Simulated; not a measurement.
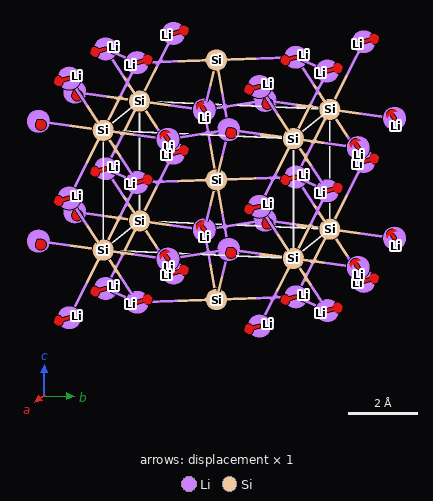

A relaxation of crystalline Li₂Si (built on the marcasite_58 type) (coarse preliminary run). The starting structure is drawn; red arrows show the displacements (the part carried along by the change of the cell is left out), at their true length.

A ball-and-stick model of the cell of the calculation, seen slightly off an axis.

Case: marcasite type (Pnnm, No. 58).

Theory: DFT PBE, scalar-relativistic, plane waves, PAW.

The input:
```yaml
crystal:
  lattice:
    - [4.6872231969, 0.0, 0.0]
    - [0.0, 5.7207197394, 0.0]
    - [0.0, 0.0, 3.5712578486]
  atoms:
    - { symbol: Li, position: [0.2004, 0.3787, 0.0] }
    - { symbol: Li, position: [0.7996, 0.6213, 0.0] }
    - { symbol: Li, position: [0.7004, 0.1213, 0.5] }
    - { symbol: Li, position: [0.2996, 0.8787, 0.5] }
    - { symbol: Si, position: [0.0, 0.0, 0.0] }
    - { symbol: Si, position: [0.5, 0.5, 0.5] }
basis:
  ecutwfc: 420
kpoints:
  mp_grid: { grid: [4, 4, 6] }
hamiltonian:
  xc: pbe
scf:
  occupations: { method: gaussian, width: 0.1 }
  lower_state_search: "off"
output:
  forces: true
  stress: true
  eigenvalues: true
relax:
  adjacent_minimum: "off"
  f_tol: 0.04
  max_steps: 70
  cell: { stress_tol: 0.4 }
```

Run as
```bash
dft run input.yaml --threads 1 --pin off --max-ram 2560MiB --backend cpu --events-out ev --progress --plain --runs-dir out
```

**Describe the change and its energy.**

The largest moves relative to the cell, 0.87 Å, are those of Li1, Li2, Li3 and Li4. Li1 goes roughly along [−3 −1 0]. Si stays in place. The drawn cell changes as follows: a 4.687 → 4.039 Å (−13.8 %), b 5.721 → 8.026 Å (+40.3 %), c 3.571 → 2.692 Å (−24.6 %); the volume changes by −8.9 %. Near-neighbour distances that change, for instance: Li1–Si6 3.801 → 2.743 Å, Si5–Si5 3.571 → 2.692 Å, Li1–Li1 3.571 → 2.692 Å, Li1–Li3 3.294 → 2.830 Å. Among the angles between lasting bonds that change: Li1–Li2–Si5 103.0° → 180.0°, Li1–Li2–Si6 107.6° → 62.2°, Li1–Si6–Li1 97.5° → 58.8°. The space group (tolerance 0.01 Å) goes from Pnnm (No. 58) to Immm (No. 71). Over 13 accepted moves (15 points after the start) the energy falls by 615 meV per atom. The largest force component goes from 0.13 to 0.012 eV/Å. The pressure goes from 8.05 to −0.11 GPa. The SCF was repeated twice at an unchanged geometry on a basis and grid sized afresh for the cell, which shifted the energy by 8.8 meV per atom at most. The run took 60 s on 1 thread of Arm Neoverse V2, with other jobs on the host, peak memory 0.35 GiB.
